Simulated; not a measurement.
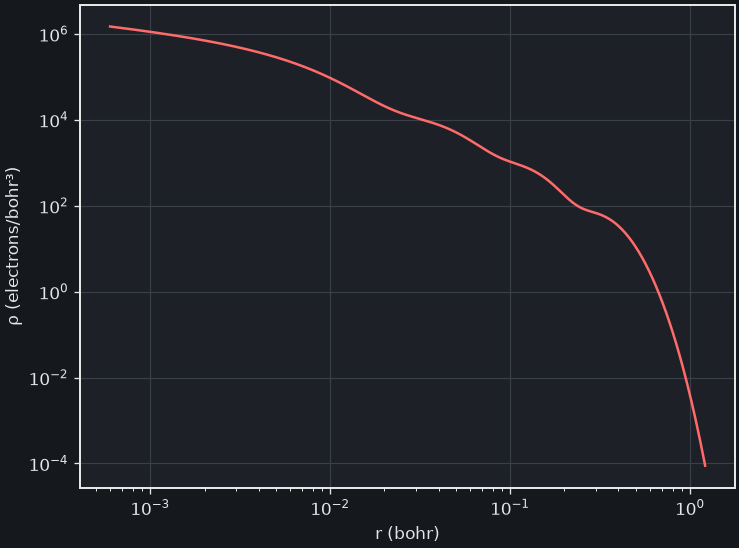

System: the Po³⁵⁺ ion, configuration [Kr] 4d10 4f3. The calculation used the in-house radial solver at this level: scalar-relativistic Kohn-Sham, PBE, spin-unpolarised, spherical densities, point nucleus.

The plot shows the electron density ρ(r) on a logarithmic scale.

Q: What does the plot show?

Answer: The density falls from 1.5×10⁶ electrons/bohr³ at the inner end (r = 0.00060 bohr) to 0.001 at r = 1.08 bohr, a common measure of the size of an atom or ion. The steps in the slope mark the shells; the radial density has its minima at 0.020, 0.086 and 0.25 bohr.

The run behind this needed 0.11 s on one thread (processor not recorded).
